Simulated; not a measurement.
# What Be4P2O (built on the sites of a database entry of Ca4Sb2O) distorts into, part 2 of 3

Aim: this structure of Be4P2O (built on the sites of a database entry of Ca4Sb2O) is to be tested for unstable modes, and one is followed downhill.

DFT PBEsol, scalar-relativistic, plane waves, PAW.

So far. Step 4 (The mode frozen in, largest atomic shift 0.32 Å): The run ends at a pressure of 1.39 GPa, with forces up to 0.28 eV/Å. Step 5 (Energy along the mode, all amplitudes (two of the runs …): The lowest of the steps tried is at 0.32 Å, 33.3 meV/atom below the parent; the bottom of the well need not coincide with a step.

The structure was built from a prototype and need not be the compound's stable phase.

### Step 6. Relaxation from the frozen mode

Starting from the lowest point found, all atoms and the cell are let go, so that strain and other modes of the same symmetry can join in.

Input file input.yaml:

```yaml
crystal:
  lattice:
    - [-1.7913590676, 1.7913590676, 5.4716745197]
    - [1.7913590676, -1.7913590676, 5.4716745197]
    - [1.7913590676, 1.7913590676, -5.4716745197]
  atoms:
    - { symbol: Be, position: [0.5188375633, 0.0036961621, 0.5225337254] }
    - { symbol: Be, position: [-0.0036961621, 0.4811624367, 0.4774662746] }
    - { symbol: Be, position: [0.279893655, 0.406207901, 0.0] }
    - { symbol: Be, position: [0.593792099, 0.720106345, 0.0] }
    - { symbol: P, position: [0.1578507409, 0.1347053625, 0.0] }
    - { symbol: P, position: [0.8652946375, 0.8421492591, 0.0] }
    - { symbol: O, position: [0.5178142753, 0.4821857247, 0.0] }
kpoints:
  mp_grid: { grid: [16, 16, 16] }
hamiltonian:
  xc: pbesol
scf:
  occupations: { method: methfessel_paxton, width: 0.2 }
output:
  forces: true
  stress: true
  eigenvalues: true
relax:
  adjacent_minimum: "off"
  f_tol: 0.002
  max_steps: 120
  cell: { stress_tol: 0.03 }
```

Command:

```sh
dft run input.yaml --threads 8 --pin off --max-ram 14336MiB --backend cpu --events-out ev --progress --plain --runs-dir out
```

Numbers of over 12 decimals in the logs are rounded to 6 here.

The log of the run:

```text
[...]
Crystal: 7 atoms, lattice volume = 70.234 Å³
Basis set: ecut = 420 eV, 1355 PW (Γ), FFT grids on a1+a3, a2+a3, a3, exchange–correlation on 48×48×90 points (8 copies of the dense FFT grid, shifted against one another)
Bands: 19, of which v1, the nominal top of the filled ones, is band 12 counted from 1 (11 counted from 0)
Symmetry: 4 space group operations
[...]
k-points: 621 of 4096 (time reversal used)
[...]
SCF iter   1: F=—  HF=-2403.792678 eV  |F-HF|=—  |Δ(HF+E_count)|=         —  Δρ=9.77e-3  dr2=5.70e-2  ethr=1.77e-3  ⟨swp⟩=5.7  Hψ=66222  notcnv=0
[...]
SCF iter   6: F=-2403.777608 eV  HF=-2403.777608 eV  |F-HF|=1.48e-8  |Δ(HF+E_count)|=   1.24e-7  S|Δr|=    0.00e0  Δρ=5.38e-6  dr2=3.15e-8  ethr=4.17e-10  ⟨swp⟩=8.5  Hψ=62272  notcnv=0
SCF 1 converged in 6 iterations: F = -2403.777608 eV  dr2 = 3.15e-8
[...]
relax step   1: F+E_penalty+E_count = -2403.77760772 eV  Δ(F+E_penalty+E_count) = +0.000e0 eV  max|allowed force component| = 2.707e-1 eV/Å  Δτ_max = 0.0000 Å  P = +1.390 GPa  Ω = 70.234 Å³  (6 SCF iters, dr2 threshold 1.00e-7 eV, accepted)
Crystal: 7 atoms, lattice volume = 70.788 Å³
Basis set: ecut = 420 eV, 1359 PW (Γ), FFT grids on a1+a3, a2+a3, a3, exchange–correlation on 48×48×90 points (8 copies of the dense FFT grid, shifted against one another)
[...]
iter 1 solved again at ethr=2.16e-5 eV; its pass at ethr=3.10e-3 eV (dr2=5.19e-3 eV) is discarded
[...]
SCF iter   5: F=-2403.842643 eV  HF=-2403.842643 eV  |F-HF|=2.56e-8  |Δ(HF+E_count)|=   1.12e-6  S|Δr|=    0.00e0  Δρ=1.55e-5  dr2=1.75e-7  ethr=2.92e-9  ⟨swp⟩=3.6  Hψ=50151  notcnv=0
SCF 2 converged in 5 iterations: F = -2403.842643 eV  dr2 = 1.75e-7
relax step   2: F+E_penalty+E_count = -2403.84264254 eV  Δ(F+E_penalty+E_count) = -6.503e-2 eV  max|allowed force component| = 2.657e-1 eV/Å  Δτ_max = 0.0244 Å  P = +0.565 GPa  Ω = 70.788 Å³  energy of the carried Pulay correction = -7.042e-4 eV  (5 SCF iters, dr2 threshold 7.00e-7 eV, accepted)
Crystal: 7 atoms, lattice volume = 71.903 Å³
Basis set: ecut = 420 eV, 1405 PW (Γ), FFT grids on a1+a3, a2+a3, a3, exchange–correlation on 48×48×90 points (8 copies of the dense FFT grid, shifted against one another)
[...]
SCF iter   6: F=-2403.926580 eV  HF=-2403.926580 eV  |F-HF|=1.43e-7  |Δ(HF+E_count)|=   1.08e-6  S|Δr|=    0.00e0  Δρ=1.36e-5  dr2=2.44e-7  ethr=2.92e-9  ⟨swp⟩=5.6  Hψ=55186  notcnv=0
SCF 3 converged in 6 iterations: F = -2403.926580 eV  dr2 = 2.44e-7
[...]
relax step   3: F+E_penalty+E_count = -2403.92658005 eV  Δ(F+E_penalty+E_count) = -8.394e-2 eV  max|allowed force component| = 2.645e-1 eV/Å  Δτ_max = 0.0557 Å  P = -0.438 GPa  Ω = 71.903 Å³  energy of the carried Pulay correction = -2.103e-3 eV  (6 SCF iters, dr2 threshold 7.00e-7 eV, accepted)
[... from here on, the SCF cycles and remarks between the steps are left out ...]
relax step   4: F+E_penalty+E_count = -2404.01471341 eV  Δ(F+E_penalty+E_count) = -8.813e-2 eV  max|allowed force component| = 2.132e-1 eV/Å  Δτ_max = 0.0926 Å  P = -0.340 GPa  Ω = 73.035 Å³  energy of the carried Pulay correction = -3.500e-3 eV  (6 SCF iters, dr2 threshold 7.00e-7 eV, accepted)
relax step   5: F+E_penalty+E_count = -2404.03534351 eV  Δ(F+E_penalty+E_count) = -2.063e-2 eV  max|allowed force component| = 2.714e-1 eV/Å  Δτ_max = 0.0763 Å  P = +1.188 GPa  Ω = 74.053 Å³  energy of the carried Pulay correction = -4.739e-3 eV  (6 SCF iters, dr2 threshold 7.00e-7 eV, accepted)
relax step   6: F+E_penalty+E_count = -2404.05140465 eV  Δ(F+E_penalty+E_count) = -1.606e-2 eV  max|allowed force component| = 8.408e-2 eV/Å  Δτ_max = 0.0460 Å  P = -0.233 GPa  Ω = 74.640 Å³  energy of the carried Pulay correction = -5.445e-3 eV  (5 SCF iters, dr2 threshold 7.00e-7 eV, accepted)
relax step   7: F+E_penalty+E_count = -2404.05278268 eV  Δ(F+E_penalty+E_count) = -1.378e-3 eV  max|allowed force component| = 1.930e-2 eV/Å  Δτ_max = 0.0087 Å  P = +0.148 GPa  Ω = 74.332 Å³  energy of the carried Pulay correction = -5.075e-3 eV  (4 SCF iters, dr2 threshold 6.35e-7 eV, accepted)
relax step   8: F+E_penalty+E_count = -2404.05270467 eV  Δ(F+E_penalty+E_count) = +7.801e-5 eV  max|allowed force component| = 2.107e-2 eV/Å  Δτ_max = 0.0026 Å  P = -0.093 GPa  Ω = 74.439 Å³  energy of the carried Pulay correction = -5.204e-3 eV  (4 SCF iters, dr2 threshold 7.36e-8 eV, accepted)
relax step   9: F+E_penalty+E_count = -2404.05281063 eV  Δ(F+E_penalty+E_count) = -1.060e-4 eV  max|allowed force component| = 8.940e-4 eV/Å  Δτ_max = 0.0018 Å  P = +0.001 GPa  Ω = 74.410 Å³  energy of the carried Pulay correction = -5.169e-3 eV  (4 SCF iters, dr2 threshold 6.39e-8 eV, accepted)
relax step  10: F+E_penalty+E_count = -2404.07215594 eV  Δ(F+E_penalty+E_count) = -1.935e-2 eV  max|allowed force component| = 2.713e-3 eV/Å  Δτ_max = 0.0000 Å  P = +0.364 GPa  Ω = 74.410 Å³  stress off target by 6.20e-1 GPa  SCF on the basis re-selected at this cell (its energy is not comparable with the rows above)  (7 SCF iters)
relax step  11: F+E_penalty+E_count = -2404.07286280 eV  Δ(F+E_penalty+E_count) = -7.069e-4 eV  max|allowed force component| = 1.113e-2 eV/Å  Δτ_max = 0.0079 Å  P = +0.047 GPa  Ω = 74.880 Å³  energy of the carried Pulay correction = -5.794e-4 eV  (5 SCF iters, dr2 threshold 7.00e-7 eV, accepted)
relax step  12: F+E_penalty+E_count = -2404.07285082 eV  Δ(F+E_penalty+E_count) = +1.198e-5 eV  max|allowed force component| = 2.481e-3 eV/Å  Δτ_max = 0.0015 Å  P = -0.017 GPa  Ω = 74.925 Å³  energy of the carried Pulay correction = -6.361e-4 eV  (4 SCF iters, dr2 threshold 4.82e-8 eV, accepted)
relax step  13: F+E_penalty+E_count = -2404.07285892 eV  Δ(F+E_penalty+E_count) = -8.097e-6 eV  max|allowed force component| = 2.260e-4 eV/Å  Δτ_max = 0.0004 Å  P = +0.003 GPa  Ω = 74.920 Å³  energy of the carried Pulay correction = -6.301e-4 eV  (5 SCF iters, dr2 threshold 3.85e-10 eV, accepted)
[...]
SCF iter   1: F=—  HF=-2404.073601 eV  |F-HF|=—  |Δ(HF+E_count)|=         —  Δρ=5.31e-5  dr2=2.05e-7  ethr=2.83e-6  ⟨swp⟩=2.3  Hψ=93294  notcnv=0
eigensolver tolerance schedule: the retry pair's looser diagonalisation over-reported the residual by 3308.28 of it (diagonalisation noise at an unbounded share of the residual, at the tolerance the schedule requests for it); recorded, not acted on — ethr = c·dr2/N_el stays at c = 1.0e-1
SCF iter   2: F=—  HF=-2404.073526 eV  |F-HF|=—  |Δ(HF+E_count)|=   7.55e-5  S|Δr|=    0.00e0  Δρ=2.65e-5  dr2=5.46e-8  ethr=8.56e-10  ⟨swp⟩=2.6  Hψ=19833  notcnv=0
[...]
SCF iter   5: F=-2404.073526 eV  HF=-2404.073526 eV  |F-HF|=1.82e-12  |Δ(HF+E_count)|=  2.77e-11  S|Δr|=    0.00e0  Δρ=1.01e-7  dr2=8.03e-12  ethr=1.00e-12  ⟨swp⟩=6.9  Hψ=56883  notcnv=0
SCF 14 converged in 5 iterations: F = -2404.073526 eV  dr2 = 8.03e-12
relax step  14: F+E_penalty+E_count = -2404.07352623 eV  Δ(F+E_penalty+E_count) = -6.673e-4 eV  max|allowed force component| = 2.266e-4 eV/Å  Δτ_max = 0.0000 Å  P = +0.007 GPa  Ω = 74.920 Å³  stress off target by 2.07e-2 GPa  SCF on the basis re-selected at this cell (its energy is not comparable with the rows above)  (5 SCF iters)
[...]
SCF converged after 5 iterations
[...]
Free energy (F): -2404.073526 eV
[...]
Internal energy: -2404.073721 eV  (E = F + TS)
E sigma→0 (E₀):  -2404.073575 eV
Entropy (-TS):   0.000194 eV (0.028 meV/atom)
Fermi energy:    8.269363 eV
[...]
--- Forces (eV/Å), atoms counted from 1 ---
  atom   1  Be     0.00006367    -0.00006244    -0.00000000
  atom   2  Be     0.00006244    -0.00006367     0.00000000
  atom   3  Be    -0.00022662     0.00022662     0.00005786
  atom   4  Be    -0.00022662     0.00022662    -0.00005786
  atom   5  P      0.00007870    -0.00007870     0.00015946
  atom   6  P      0.00007870    -0.00007870    -0.00015946
  atom   7  O      0.00016970    -0.00016970     0.00000000
  max |Σ_I F_I| component: 2.79e-8 eV/Å
--- Stress (GPa, compression-positive) ---
        0.013907       0.006809      -0.000000
        0.006809       0.013907       0.000000
       -0.000000       0.000000      -0.006159
  P = ⅓ Tr σ = 0.0072 GPa (0.072 kbar)
--- Band table (eV; the first three rows and the last of 621) ---
  k-point 0: bands = [... 8 lower, 6.0272, 6.4501, 6.9540, 7.2407, 8.5785, 9.0813, 11.1357, 13.4281, ... 3 higher]
  k-point 1: bands = [... 8 lower, 6.0707, 6.3329, 6.8444, 7.1198, 8.7888, 9.4027, 11.5389, 13.4747, ... 3 higher]
  k-point 2: bands = [... 8 lower, 5.9327, 5.9911, 6.0978, 7.6821, 9.3410, 10.1666, 12.3466, 12.8157, ... 3 higher]
  k-point 620: bands = [... 8 lower, 5.7876, 6.0405, 7.2499, 7.7965, 8.3237, 9.6067, 10.3786, 11.1486, ... 3 higher]
--- Relaxed structure (12 steps of the walk, 12 accepted, 2 SCFs on fresh bases) ---
  F+E_penalty+E_count = -2404.07352623 eV   max|allowed force component| = 2.266e-4 eV/Å   (the final SCF, on the basis selected at the relaxed cell)
  cell:  # Å, volume = 74.9201 Å³
    - [-1.902830, 1.902830, 5.058487]
    - [1.902830, -1.902830, 5.058487]
    - [1.945888, 1.945888, -5.058487]
  atoms:
    - { symbol: Be, position: [0.568004, 0.035235, 0.603239] }
    - { symbol: Be, position: [-0.035235, 0.431996, 0.396761] }
    - { symbol: Be, position: [0.263280, 0.437582, 0.0] }
    - { symbol: Be, position: [0.562418, 0.736720, 0.0] }
    - { symbol: P, position: [0.166697, 0.131588, 0.0] }
    - { symbol: P, position: [0.868412, 0.833303, 0.0] }
    - { symbol: O, position: [0.536211, 0.463789, 0.0] }
```

The job ended after 4 min (8 threads of Intel Xeon Platinum 8259CL at 2.50GHz (Skylake/Cascade Lake), shared host; peak memory 1.2 GiB).

Relaxation path:

```tsv
step	energy less that of the first step (eV)	largest force component (eV/Å)	pressure (GPa)	volume (Å³)
1	0.0000	0.2707	1.39	70.23
2	-0.0650	0.2657	0.57	70.79
3	-0.1490	0.2645	-0.44	71.90
4	-0.2371	0.2132	-0.34	73.04
5	-0.2577	0.2714	1.19	74.05
6	-0.2738	0.0841	-0.23	74.64
7	-0.2752	0.0193	0.15	74.33
8	-0.2751	0.0211	-0.09	74.44
9	-0.2752	0.0009	0.00	74.41
10*	-0.2945	0.0027	0.36	74.41
11	-0.2953	0.0111	0.05	74.88
12	-0.2952	0.0025	-0.02	74.92
13	-0.2953	0.0002	0.00	74.92
14*	-0.2959	0.0002	0.01	74.92
```

Relaxation steps marked * repeat the geometry before them on a plane-wave basis chosen anew for their cell, so energy and pressure can jump there.

The run keeps the 4 symmetry operations that it works with, so distortions that break them were not tested.

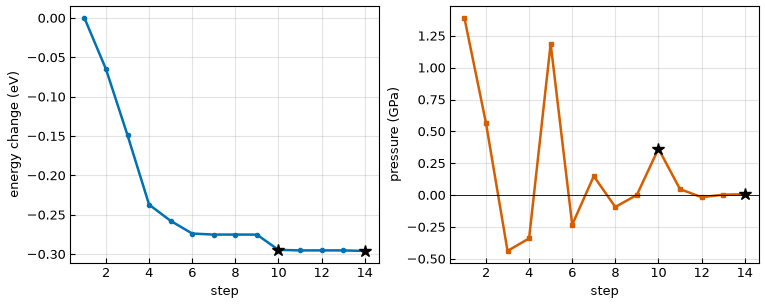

Energy and pressure along the relaxation. Stars mark steps on a basis chosen anew.

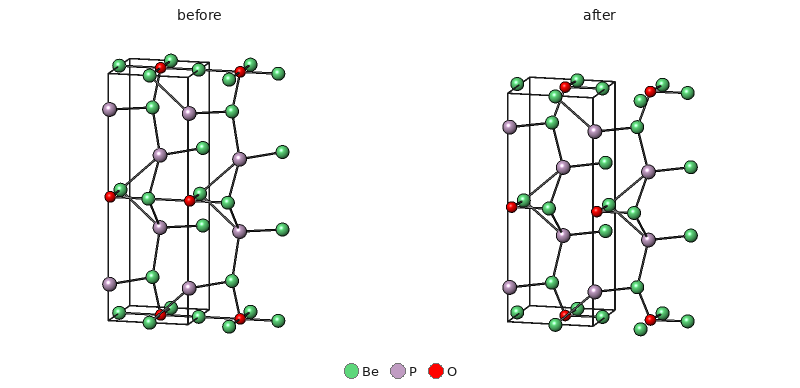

The structure before and after the relaxation, drawn at the same scale. Bonds to atoms that aren't drawn are left out.

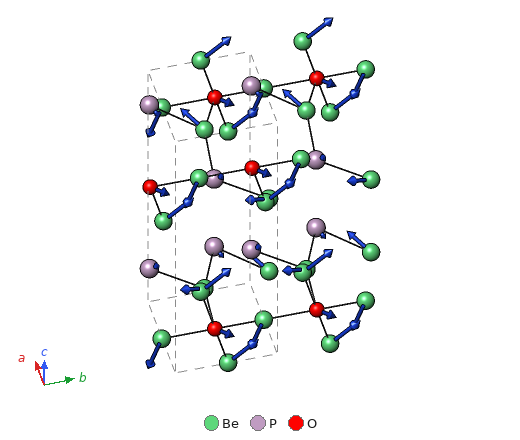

Displacements in the relaxation, exaggerated, measured against the changing cell; the longest in the cell stands for 0.23 Å. 1×2×1 conventional cells are drawn. Some periodic images of atoms are drawn too.

```tsv
conventional cell, symmetrised	before	after	change
a (Å)	5.067	5.504	+8.6 %
b (Å)	10.943	10.117	-7.6 %
c (Å)	5.067	5.382	+6.2 %
volume (Å³/atom)	10.03	10.70	+6.7 %
```

The atoms that moved most (Å, as changes of fractional coordinates times the final cell):

```tsv
atom	dx	dy	dz	length
Be1	0.124	0.191	0.000	0.227
Be2	-0.191	-0.124	0.000	0.227
Be4	0.091	-0.091	-0.075	0.149
Be3	0.091	-0.091	0.075	0.149
O7	-0.070	0.070	0.000	0.099
P5	-0.023	0.023	0.029	0.043
P6	-0.023	0.023	-0.029	0.043
```

Final coordinates:

```cif
data_structure
_symmetry_space_group_name_H-M 'P 1'
_symmetry_Int_Tables_number 1
_cell_length_a 5.7297
_cell_length_b 5.7297
_cell_length_c 5.7586
_cell_angle_alpha 140.852
_cell_angle_beta 140.852
_cell_angle_gamma 56.024
_cell_volume 74.92
loop_
_atom_site_label
_atom_site_type_symbol
_atom_site_fract_x
_atom_site_fract_y
_atom_site_fract_z
_atom_site_occupancy
Be1 Be 0.56800 0.03523 0.60324 1
Be2 Be 0.96477 0.43200 0.39676 1
Be3 Be 0.26328 0.43758 0.00000 1
Be4 Be 0.56242 0.73672 0.00000 1
P5 P 0.16670 0.13159 0.00000 1
P6 P 0.86841 0.83330 0.00000 1
O7 O 0.53621 0.46379 0.00000 1
```

This step gave:

```
pressure          : 0.007218 GPa
volume per atom   : 10.70 Å³
gap on the k-mesh : 0 eV
```

The distorted start has space group Fmm2; the relaxation ends in Fmm2.

### Step 7. The new phase in its own primitive cell

The relaxed structure is symmetrised, reduced to its primitive cell and relaxed tightly, as its phonons need.

Input file input.yaml:

```yaml
crystal:
  lattice:
    - [0.0, 5.0584868074, 2.6910074031]
    - [2.75190153, 0.0, 2.6910074031]
    - [2.75190153, 5.0584868074, 0.0]
  atoms:
    - { symbol: Be, position: [0.568003557, 0.9647650007, 0.431996443] }
    - { symbol: Be, position: [0.9647650007, 0.568003557, 0.0352349993] }
    - { symbol: Be, position: [0.2632800351, 0.5624175587, 0.4375824413] }
    - { symbol: Be, position: [0.5624175587, 0.2632800351, 0.7367199649] }
    - { symbol: P, position: [0.1666971528, 0.8684120744, 0.1315879256] }
    - { symbol: P, position: [0.8684120744, 0.1666971528, 0.8333028472] }
    - { symbol: O, position: [0.5362114302, 0.5362114302, 0.4637885698] }
kpoints:
  mp_grid: { grid: [10, 10, 10] }
hamiltonian:
  xc: pbesol
scf:
  occupations: { method: methfessel_paxton, width: 0.2 }
output:
  forces: true
  stress: true
  eigenvalues: true
relax:
  adjacent_minimum: "off"
  f_tol: 0.001
  max_steps: 60
  cell: { stress_tol: 0.01 }
```

The log of the run:

```text
[...]
Crystal: 7 atoms, lattice volume = 74.920 Å³
Basis set: ecut = 420 eV, 1489 PW (Γ), exchange–correlation on 80×54×80 points (8 copies of the dense FFT grid, shifted against one another)
Bands: 19, of which v1, the nominal top of the filled ones, is band 12 counted from 1 (11 counted from 0)
Symmetry: 4 space group operations
[...]
k-points: 171 of 1000 (time reversal used)
[...]
- [2.752376, 0.0, 2.691010]
    - [2.752376, 5.058096, 0.0]
  atoms:
    - { symbol: Be, position: [0.568025, 0.964735, 0.431975] }
    - { symbol: Be, position: [0.964735, 0.568025, 0.035265] }
    - { symbol: Be, position: [0.263259, 0.562399, 0.437601] }
    - { symbol: Be, position: [0.562399, 0.263259, 0.736741] }
    - { symbol: P, position: [0.166698, 0.868464, 0.131536] }
    - { symbol: P, position: [0.868464, 0.166698, 0.833302] }
    - { symbol: O, position: [0.536206, 0.536206, 0.463794] }
[key lines of the parts left out:]
SCF converged after 6 iterations
Free energy (F): -2404.074114 eV
Fermi energy:    8.258846 eV
P = ⅓ Tr σ = -0.0016 GPa (-0.016 kbar)
```

Wall time 23 s (8 threads); peak memory 0.66 GiB; 2.8 min of CPU time.

Little changed from the start: no atom moved by 0.005 Å and no cell edge by 0.1 %.

This step gave:

| Item | Value |
| --- | --- |
| pressure | -0.001615 GPa |

The largest force component left is 0.81 meV/Å and the pressure is -0.002 GPa, within the tolerances set. The cell now holds 10.70 Å³/atom.

(Part 2 of 3 ends here.)

[Logs are printed without paths, hosts, clocks, repeated set-up lines and the standing remarks that a program may print on its own settings, such as how far it seeks lower states.]

[Hosts, paths, dates, database ids (printed as entryN), source tags and the programs' standing remarks are cut or masked in the printed files.]
